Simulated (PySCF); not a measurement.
# NMR shielding calculation of C$_{3}$H$_{11}$FGaN

The run: NMR shielding calculation of C$_{3}$H$_{11}$FGaN. Method and program: GIAO BHandHLYP/pcSseg-1 NMR shielding, non-relativistic, gas phase (PySCF 2.14.0).

The geometry comes from this level: GFN2-xTB. Figures and captions count atoms from 1; the log counts them from 0 in places.

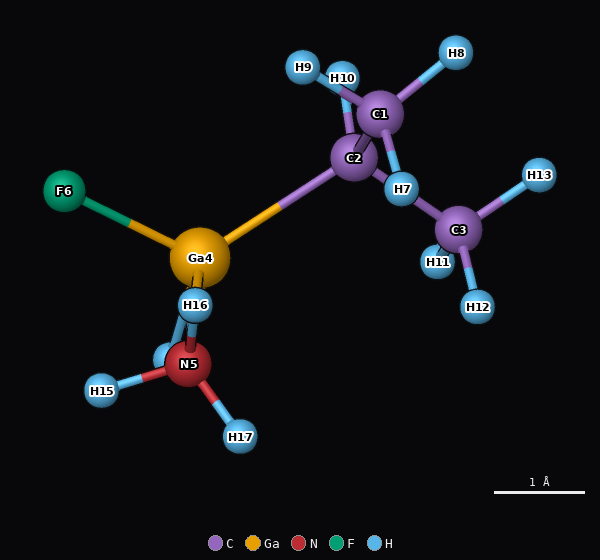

Figure 1. The input geometry (ball-and-stick view, seen at a tilt; atoms are numbered from 1 in the order of the input). Sticks mark near contacts. Bond lengths as drawn: C–C 1.53 Å, C–Ga 2.06 Å, C–H 1.09 to 1.10 Å, F–Ga 1.78 Å, Ga–H 1.56 Å, Ga–N 2.23 Å and H–N 1.02 Å.

### Input
```
{"job": {"kind": "nmr", "xc": "BHandHLYP", "basis": "pcSseg-1", "pop": false}, "charge": 0, "multiplicity": 1}
C     -0.882318    -1.457483     0.013911
C     -0.910424    -0.103676    -0.698585
C     -1.840706     0.880619     0.010784
Ga     0.983024     0.690145    -0.850006
N      2.118432     0.168723     0.998157
F      2.234331    -0.246455    -1.699697
H     -0.587776    -1.339299     1.058454
H     -1.864489    -1.931970    -0.006962
H     -0.170894    -2.125924    -0.475189
H     -1.308580    -0.274191    -1.708777
H     -1.828860     1.847203    -0.495588
H     -1.521903     1.037462     1.041934
H     -2.866867     0.509534     0.022432
H      1.348573     2.206938    -0.920669
H      3.066054     0.390028     0.695789
H      2.070608    -0.843150     1.102508
H      1.954797     0.603524     1.901594
```

The first line tells a small driver script what to run in PySCF; the rest is the geometry in Å.

Launch command:
```bash
OMP_NUM_THREADS=1 python <driver script> task.json out
```

### Log
```
coarse grid: 60568 points
cycle   1  E = -2199.9168400118  dE = -3.952e-01  |g| = 9.769e-01  |ddm| = 3.427e+00
cycle   2  E = -2199.8843353403  dE =  3.250e-02  |g| = 1.118e+00  |ddm| = 1.157e+00
cycle   3  E = -2200.0392631176  dE = -1.549e-01  |g| = 9.481e-02  |ddm| = 6.902e-01
cycle   4  E = -2200.0404340509  dE = -1.171e-03  |g| = 4.567e-02  |ddm| = 7.742e-02
cycle   5  E = -2200.0407413988  dE = -3.073e-04  |g| = 6.689e-03  |ddm| = 3.091e-02
cycle   6  E = -2200.0407494728  dE = -8.074e-06  |g| = 1.675e-03  |ddm| = 6.818e-03
final grid: 128608 points
cycle   7  E = -2200.0406920155  dE = -3.229e-07  |g| = 1.417e-03  |ddm| = 2.306e-03
cycle   8  E = -2200.0406920975  dE = -8.204e-08  |g| = 1.339e-03  |ddm| = 1.670e-03
cycle   9  E = -2200.0406924262  dE = -3.287e-07  |g| = 1.010e-04  |ddm| = 7.861e-04
cycle  10  E = -2200.0406924278  dE = -1.614e-09  |g| = 2.005e-05  |ddm| = 7.271e-05
cycle  11  E = -2200.0406924279  dE = -1.446e-10  |g| = 6.060e-06  |ddm| = 3.307e-05
```

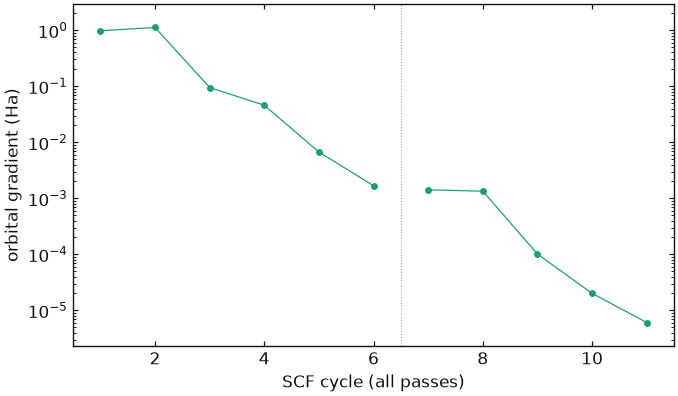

Figure 2. Convergence of the self-consistent field: orbital gradient against the SCF cycle. The dotted line marks the change from a coarse to the final integration grid. The first 6 cycles use a coarse grid, the final grid takes over at cycle 7, and the field converges after 11 cycles in all.

```
converged SCF energy = -2200.0406924279

GIAO shielding tensors (ppm)
atom      isotropic    diamagn.    paramagn.     s11        s22        s33       span
  0 C      163.888     247.494     -83.606    152.310    155.374    183.980     31.670
  1 C      166.448     250.217     -83.769    160.098    164.545    174.701     14.603
  2 C      163.729     246.035     -82.306    150.575    156.507    184.106     33.532
  3 Ga    1547.704    2637.386   -1089.683   1351.982   1481.734   1809.395    457.413
  4 N      237.687     317.410     -79.724    224.902    230.487    257.670     32.768
  5 F      394.652     479.071     -84.419    332.233    393.669    458.054    125.822
  6 H       31.260      32.829      -1.568     27.077     30.812     35.892      8.815
  7 H       30.400      30.358       0.043     25.845     27.631     37.725     11.881
  8 H       30.113      31.350      -1.237     25.036     29.134     36.169     11.133
  9 H       30.820      32.204      -1.384     27.351     28.532     36.578      9.227
 10 H       30.205      29.989       0.216     25.160     28.475     36.981     11.821
 11 H       31.101      31.547      -0.446     26.813     30.154     36.336      9.524
 12 H       30.474      29.669       0.805     26.131     27.666     37.626     11.495
 13 H       27.217      29.118      -1.901     21.265     21.711     38.677     17.411
 14 H       29.648      28.605       1.044     22.904     26.563     39.478     16.574
 15 H       29.639      31.077      -1.438     23.523     26.935     38.460     14.937
 16 H       30.143      30.311      -0.168     23.570     25.310     41.550     17.981
```

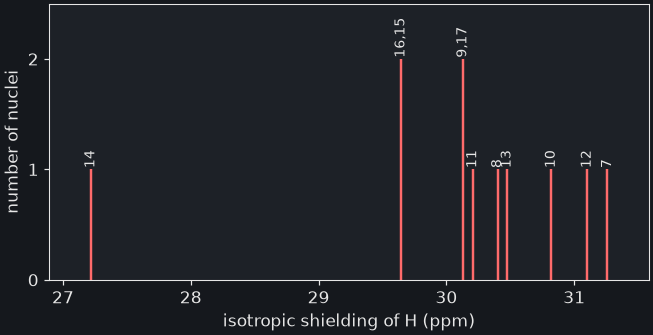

Figure 3. Isotropic shieldings of the hydrogen nuclei in this fixed geometry, labelled by atom number; shielding grows to the right, so chemical shift grows to the left. The least shielded is H14 (27.2 ppm), the most shielded H7 (31.3 ppm).

### Summary

| quantity | value |
| --- | --- |
| outcome | converged |
| total energy | −2200.040692 hartree |
| HOMO | −7.97 eV |
| LUMO | 0.82 eV |
| dipole moment | 4.67 D |
| isotropic shielding, C | 163.7 to 166.4 ppm |
| isotropic shielding, Ga | 1547.7 ppm |
| isotropic shielding, N | 237.7 ppm |
| isotropic shielding, F | 394.7 ppm |
| isotropic shielding, H | 27.2 to 31.3 ppm |
| hardware | 1 CPU thread, shared host |
| wall time | 37 s |
| peak memory | 0.87 GiB |

### Remarks

Settings chosen away from the usual ones: BHandHLYP/pcSseg-1. Spin–orbit coupling is left out, which matters for the heavy atoms.

Hardware: one thread of Arm Neoverse N1. The machine was shared with other jobs.
